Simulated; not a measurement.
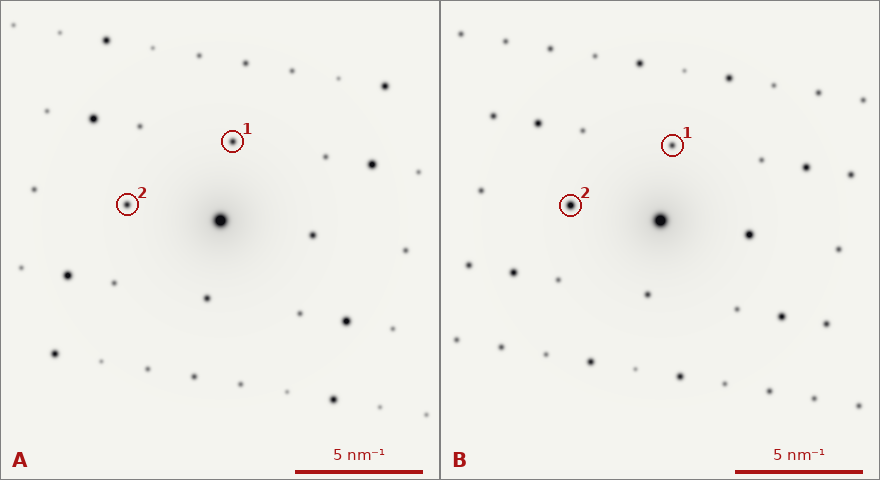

Kinematic electron diffraction patterns (120 kV, B = 0.5 Å², same scale) along [101] of the run's own cell, for the start and the end of one relaxation of Bi3P2 with the program, DFT PBE, scalar-relativistic, plane waves, PAW. k mesh 6×6×6. The start is a generated model structure, and the relaxation ends in the nearest stationary point of its symmetry, not necessarily the ground state. Spot 1 is -1 0 1 and spot 2 is 0 -2 0 in both.

Start structure:

```
Bi P
1.0
     3.34689    1.93233    6.97531
    -3.34689    1.93233    6.97531
     0.00000   -3.86466    6.97531
Bi P
6 4
Cartesian
  -0.8070 1.9323 12.2068
  -1.2700 -1.6650 12.2068
  2.0769 -0.2673 12.2068
  0.8070 -1.9323 8.7191
  1.2700 1.6650 8.7191
  -2.0769 0.2673 8.7191
  0.0000 0.0000 6.5504
  0.0000 0.0000 3.9126
  0.0000 0.0000 14.3755
  0.0000 0.0000 17.0134
```

Q: Which pattern belongs to the start structure, and which to the relaxed one?

A: B is the start: its cell gives d(1) = 3.347 Å, d(2) = 2.793 Å and an angle of 90.0°. A is the relaxed structure, with d(1) = 3.187 Å (-4.8 %), d(2) = 2.688 Å (-3.8 %) and 90.0°.

Q: Name reflections whose intensity changes strongly on relaxation.

A: 2 -1 -2 goes from 35 to 4.6 % of the strongest spot; 2 0 -2 goes from 1 to 11 % of the strongest spot; 0 2 0 goes from 100 to 31 % of the strongest spot.

Q: What did the relaxation do to the structure and the energy?

A: The volume changed by +3.0 % to 27.88 Å³ an atom; with the mean shift removed, the atoms moved by up to 0.23 Å relative to the cell; the space group stayed R-3c (No. 167); the free energy fell by 48 meV an atom. Relaxed cell: a = 8.737 Å, b = 8.737 Å, c = 8.737 Å, α = 42.79°, β = 42.79°, γ = 42.79°.

The PBE cell relaxation behind this (10 atoms in its input) took 9.8 min (wall time) on one thread of Intel Xeon Platinum 8259CL (Skylake/Cascade Lake), with a peak memory of 0.88 GiB. Command: `dft run input.yaml --threads 1 --pin off --max-ram 2560MiB --backend cpu --events-out ev --progress --plain --runs-dir out`. The host was shared, and the program was a development build.
